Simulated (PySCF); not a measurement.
## Run report: CF3 (charge +1), geometry relaxation (part 1 of 2)

CF3, charge +1, computed with HF/6-31G*, RHF (PySCF 2.14.0).

The atoms were displaced at random from an optimised geometry. The geometry is that of the parent species in another charge or spin state. Figures and captions count atoms from 1; the log counts them from 0 in places.

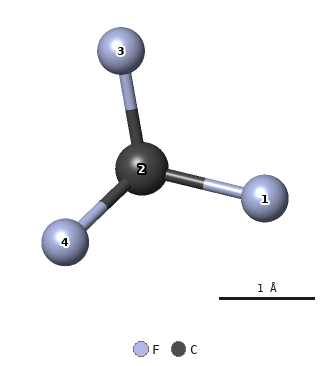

**Figure 1.** The starting structure (ball-and-stick view, seen at a tilt; atoms are numbered from 1 in the order of the input).

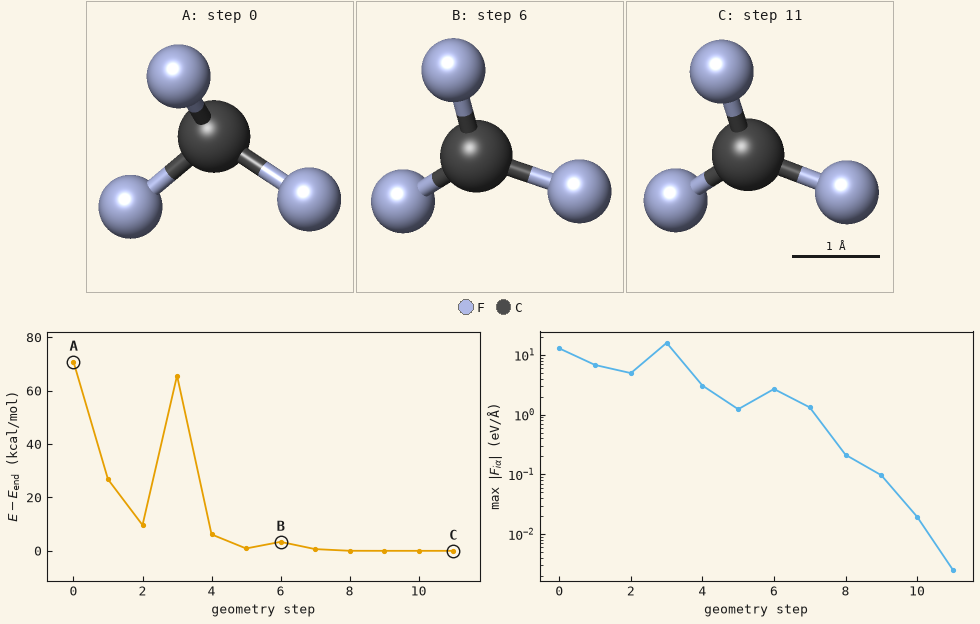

**Figure 2.** Frames of the relaxation (ball-and-stick view, seen at a tilt) above the curves, on which the letters mark them (steps are counted from 0).

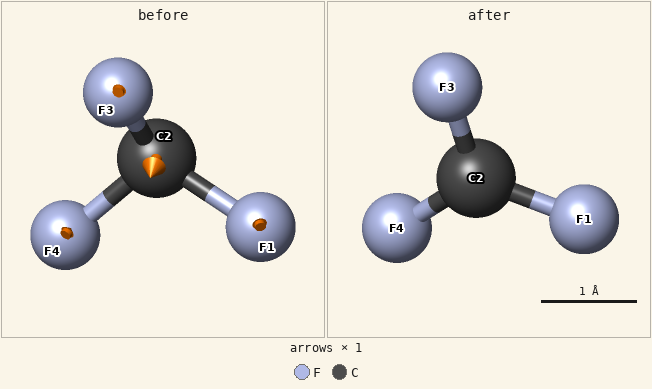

**Figure 3.** Before (left) and after (right) the relaxation, at one scale (ball-and-stick view, seen at a tilt). The orange arrows give the displacements, at true length. C2 moves most after the best rigid fit: 0.32 Å. By element the largest moves are C 0.32 Å, F 0.12 Å. Distances before and after: F1–C2 1.357 → 1.217 Å, C2–F4 1.325 → 1.217 Å, C2–F3 1.288 → 1.217 Å. Among the angles that change: F1–C2–F3 110.1° → 120.0°. After 11 geometry steps the energy has fallen by 70.9 kcal/mol. The largest force component goes from 13 to 0.0025 eV/Å. (Atoms are counted from 1 in the order of the input.)

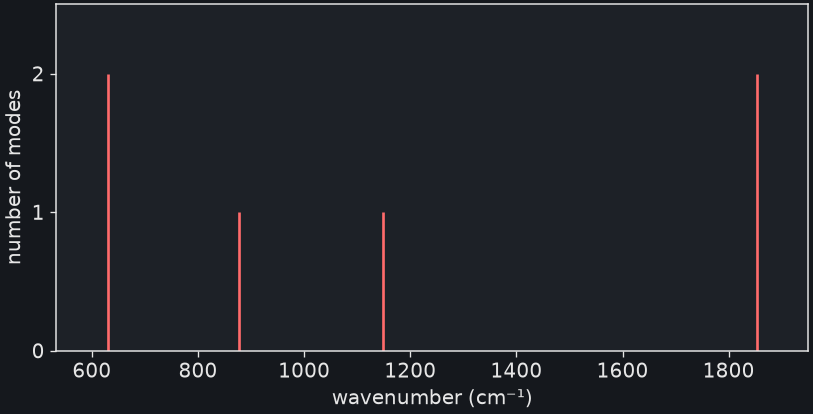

**Figure 4.** Harmonic vibrational wavenumbers from the force constants; neighbouring modes closer than 6 cm⁻¹ are counted in one stick. 6 modes from 631 to 1853 cm⁻¹, none imaginary.

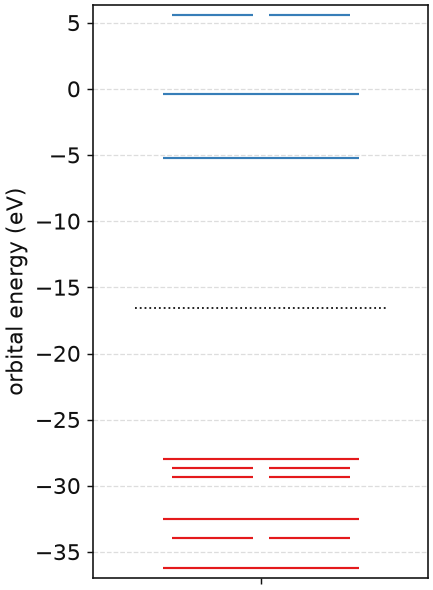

**Figure 5.** Orbital energies near the frontier; the dotted line parts filled from empty levels, and levels within 0.02 eV of each other stand side by side. Highest filled −27.98 eV, lowest empty −5.21 eV, 22.77 eV apart.

These pictures come from the run below.

## Input file (calc.py)
```python
from pyscf import gto, scf, symm
from pyscf.hessian import thermo
from pyscf.geomopt.geometric_solver import kernel as optimise

molecule = gto.M(
    atom='''
F     -2.342966     0.078148     0.552641
C     -0.048780    -0.147867    -0.570750
F      1.222256    -1.941234     0.475531
F      1.200363     2.014800    -0.399341
''',
    verbose=3,
    spin=0,
    charge=1,
    basis='6-31g*',
    max_memory=1860,
    unit='bohr',
)

calc0 = scf.RHF(molecule)
calc0.conv_tol = 1e-10
calc0 = calc0.newton()
converged, mol_eq = optimise(calc0, maxsteps=80)
print('converged:', converged)
print(mol_eq.tostring())

calc0.reset(mol_eq)
molecule = mol_eq
calc0.kernel()
etot = calc0.e_tot
print(f'total energy: {etot:.8f} hartree')
hess = calc0.Hessian().kernel()
modes = thermo.harmonic_analysis(molecule, hess)
thermo.dump_normal_mode(molecule, modes)
symm.geom.TOLERANCE = 1e-3  # for the symmetry number
th = thermo.thermo(calc0, modes['freq_au'], 298.15, 101325)
thermo.dump_thermo(molecule, th)
```

Run as:
```bash
OMP_NUM_THREADS=1 python calc.py
```

## The program's output
```
#|     Arguments passed to driver run_optimizer():      |#
customengine              <pyscf.geomopt.geometric_solver.PySCFEngine object>
maxiter                   80
----------------------------------------------------------
Custom engine selected.
Bonds will be generated from interatomic distances less than 1.20 times sum of covalent radii
12 internal coordinates being used (instead of 12 Cartesians)
Internal coordinate system (atoms numbered from 1):
Distance 1-2
Distance 2-3
Distance 2-4
Angle 1-2-3
Angle 1-2-4
Angle 3-2-4
Translation-X 1-4
Translation-Y 1-4
Translation-Z 1-4
Rotation-A 1-4
Rotation-B 1-4
Rotation-C 1-4
<class 'geometric.internal.Distance'> : 3
<class 'geometric.internal.Angle'> : 3
<class 'geometric.internal.TranslationX'> : 1
<class 'geometric.internal.TranslationY'> : 1
<class 'geometric.internal.TranslationZ'> : 1
<class 'geometric.internal.RotationA'> : 1
<class 'geometric.internal.RotationB'> : 1
<class 'geometric.internal.RotationC'> : 1
> ===== Optimization Info: ====
> Job type: Energy minimization
> Maximum number of optimization cycles: 80
> Initial / maximum trust radius (Angstrom): 0.100 / 0.300
> Convergence Criteria:
> Will converge when all 5 criteria are reached:
>  |Delta-E| < 1.00e-06
>  RMS-Grad  < 3.00e-04
>  Max-Grad  < 4.50e-04
>  RMS-Disp  < 1.20e-03
>  Max-Disp  < 1.80e-03
> === End Optimization Info ===

Geometry optimization cycle 1
Cartesian coordinates (Angstrom)
 Atom        New coordinates             dX        dY        dZ
   F  -1.239844   0.041354   0.292445    0.000000  0.000000  0.000000
   C  -0.025813  -0.078248  -0.302028    0.000000  0.000000  0.000000
   F   0.646790  -1.027257   0.251640    0.000000  0.000000  0.000000
   F   0.635205   1.066186  -0.211322    0.000000  0.000000  0.000000
converged SCF energy = -335.692633392614
--------------- SecondOrderRHF_Scanner gradients ---------------
         x                y                z
0 F    -0.0801985623     0.0204008868     0.1000645557
1 C    -0.0105847748    -0.0753568861    -0.2504605597
2 F     0.0396790026    -0.0277747858     0.0859026429
3 F     0.0511043345     0.0827307852     0.0644933611
----------------------------------------------
cycle 1: E = -335.692633393  dE = -335.693  norm(grad) = 0.329731
Step    0 : Gradient = 1.649e-01/2.618e-01 (rms/max) Energy = -335.6926333926
Hessian Eigenvalues: 5.00000e-02 5.00000e-02 5.00000e-02 ... 5.35491e-01 6.07686e-01 7.05679e-01

Geometry optimization cycle 2
Cartesian coordinates (Angstrom)
 Atom        New coordinates             dX        dY        dZ
   F  -1.259471   0.032575   0.244685   -0.019627 -0.008780 -0.047760
   C  -0.007737  -0.042251  -0.152336    0.018077  0.035997  0.149691
   F   0.650201  -1.060113   0.204126    0.003411 -0.032856 -0.047514
   F   0.633344   1.071825  -0.265740   -0.001860  0.005639 -0.054418
converged SCF energy = -335.762870830422
--------------- SecondOrderRHF_Scanner gradients ---------------
         x                y                z
0 F    -0.0957480859     0.0120228939     0.0609062169
1 C     0.0082523105    -0.0486663920    -0.1321721281
2 F     0.0387597946    -0.0452533153     0.0490625850
3 F     0.0487359808     0.0818968134     0.0222033262
----------------------------------------------
cycle 2: E = -335.76287083  dE = -0.0702374  norm(grad) = 0.220137
Step    1 : Displace = 9.099e-02/1.550e-01 (rms/max) Trust = 1.000e-01 (=) Grad = 1.101e-01/1.411e-01 (rms/max) E (change) = -335.7628708304 (-7.024e-02) Quality = 1.086
Hessian Eigenvalues: 5.00000e-02 5.00000e-02 5.00000e-02 ... 4.46074e-01 5.81232e-01 6.86796e-01

Geometry optimization cycle 3
Cartesian coordinates (Angstrom)
 Atom        New coordinates             dX        dY        dZ
   F  -1.264335   0.023983   0.202504   -0.004864 -0.008592 -0.042182
   C   0.009372  -0.012480  -0.023751    0.017108  0.029771  0.128586
   F   0.645006  -1.073166   0.160726   -0.005194 -0.013053 -0.043401
   F   0.626294   1.063699  -0.308743   -0.007050 -0.008126 -0.043003
converged SCF energy = -335.790161831454
--------------- SecondOrderRHF_Scanner gradients ---------------
         x                y                z
0 F    -0.0966753128     0.0037871515     0.0232346869
1 C     0.0236084675    -0.0241554170    -0.0258644918
2 F     0.0319615836    -0.0497817646     0.0149735672
3 F     0.0411052617     0.0701500301    -0.0123437622
----------------------------------------------
cycle 3: E = -335.790161831  dE = -0.027291  norm(grad) = 0.148987
Step    2 : Displace = 7.687e-02/1.331e-01 (rms/max) Trust = 1.414e-01 (+) Grad = 7.449e-02/9.950e-02 (rms/max) E (change) = -335.7901618315 (-2.729e-02) Quality = 0.996
Hessian Eigenvalues: 5.00000e-02 5.00000e-02 5.00000e-02 ... 5.12733e-01 5.96076e-01 6.97944e-01
Inverse iteration for Cartesians failed
Internal coordinate system may have changed
-- Added: --
Out-of-Plane 2-1-3-4
-- Deleted: --
Angle 1-2-3
Refreshing coordinate system and resetting rotations
Updating Hessian using 2 steps from history
Skipping optimization step
Hessian Eigenvalues: 1.62808e-02 5.00000e-02 5.00000e-02 ... 5.79792e-01 6.45498e-01 7.35238e-01

Geometry optimization cycle 4
Cartesian coordinates (Angstrom)
 Atom        New coordinates             dX        dY        dZ
   F  -1.042897  -0.133310   0.184072    0.221439 -0.157293 -0.018432
   C   0.058245   0.093669   0.010042    0.048873  0.106148  0.033793
   F   0.403586  -1.007374   0.161783   -0.241421  0.065792  0.001058
   F   0.597403   1.049051  -0.325162   -0.028891 -0.014647 -0.016419
converged SCF energy = -335.700894566397
--------------- SecondOrderRHF_Scanner gradients ---------------
         x                y                z
0 F     0.3104716658    -0.1303846782    -0.0212972263
1 C    -0.0022084421     0.0705130475    -0.0017083625
2 F    -0.2482047400     0.1569397202    -0.0033299989
3 F    -0.0600584837    -0.0970680894     0.0263355876
----------------------------------------------
cycle 4: E = -335.700894566  dE = 0.0892673  norm(grad) = 0.467756
Step    3 : Displace = 1.955e-01/2.722e-01 (rms/max) Trust = 2.000e-01 (+) Grad = 2.339e-01/3.374e-01 (rms/max) E (change) = -335.7008945664 (+8.927e-02) Quality = -1.842
Rejecting step - quality is lower than -1.0
Hessian Eigenvalues: 1.62808e-02 5.00000e-02 5.00000e-02 ... 5.79792e-01 6.45498e-01 7.35238e-01

Geometry optimization cycle 5
Cartesian coordinates (Angstrom)
 Atom        New coordinates             dX        dY        dZ
   F  -1.151082  -0.035535   0.191318   -0.108185  0.097776  0.007246
   C   0.026272   0.032666  -0.012443   -0.031972 -0.061003 -0.022485
   F   0.541426  -1.033290   0.159956    0.137840 -0.025916 -0.001827
   F   0.599721   1.038195  -0.308096    0.002317 -0.010857  0.017066
converged SCF energy = -335.795747483068
--------------- SecondOrderRHF_Scanner gradients ---------------
         x                y                z
0 F     0.0564928451    -0.0350556635     0.0015085424
1 C     0.0185509847     0.0261136533    -0.0149760644
2 F    -0.0598209930     0.0307747127     0.0042585796
3 F    -0.0152228368    -0.0218327025     0.0092089425
----------------------------------------------
cycle 5: E = -335.795747483  dE = -0.0948529  norm(grad) = 0.104928
Step    4 : Displace = 9.031e-02/1.284e-01 (rms/max) Trust = 9.774e-02 (x) Grad = 5.246e-02/6.741e-02 (rms/max) E (change) = -335.7957474831 (-5.586e-03) Quality = 0.183
Hessian Eigenvalues: 4.27097e-02 5.00000e-02 5.00000e-02 ... 5.85159e-01 6.84997e-01 9.65788e-01

Geometry optimization cycle 6
Cartesian coordinates (Angstrom)
 Atom        New coordinates             dX        dY        dZ
   F  -1.180140   0.012295   0.184630   -0.029059  0.047830 -0.006688
   C   0.010989   0.008130  -0.004490   -0.015284 -0.024536  0.007953
   F   0.598506  -1.034584   0.151314    0.057080 -0.001294 -0.008642
   F   0.586983   1.016195  -0.300719   -0.012738 -0.021999  0.007377
converged SCF energy = -335.804135215098
--------------- SecondOrderRHF_Scanner gradients ---------------
         x                y                z
0 F     0.0240347725    -0.0065111797     0.0000727878
1 C     0.0097646129     0.0151407016    -0.0113336819
2 F    -0.0180047119     0.0144690722     0.0017001184
3 F    -0.0157946735    -0.0230985940     0.0095607757
----------------------------------------------
cycle 6: E = -335.804135215  dE = -0.00838773  norm(grad) = 0.0498393
Step    5 : Displace = 4.503e-02/5.722e-02 (rms/max) Trust = 4.515e-02 (-) Grad = 2.492e-02/2.957e-02 (rms/max) E (change) = -335.8041352151 (-8.388e-03) Quality = 0.741
Hessian Eigenvalues: 4.99982e-02 5.00000e-02 5.00000e-02 ... 5.81518e-01 6.88453e-01 1.24154e+00

Geometry optimization cycle 7
Cartesian coordinates (Angstrom)
 Atom        New coordinates             dX        dY        dZ
   F  -1.224688  -0.002728   0.185513   -0.044547 -0.015022  0.000882
   C   0.018262   0.017919   0.020081    0.007273  0.009788  0.024572
   F   0.606354  -1.066730   0.147906    0.007848 -0.032146 -0.003408
   F   0.616409   1.053575  -0.322765    0.029426  0.037380 -0.022046
converged SCF energy = -335.800191873
```

Cost: the PySCF run behind this (4 atoms in its input) took 27 s of wall time on one thread of Arm Neoverse V1. The host was shared with other jobs.
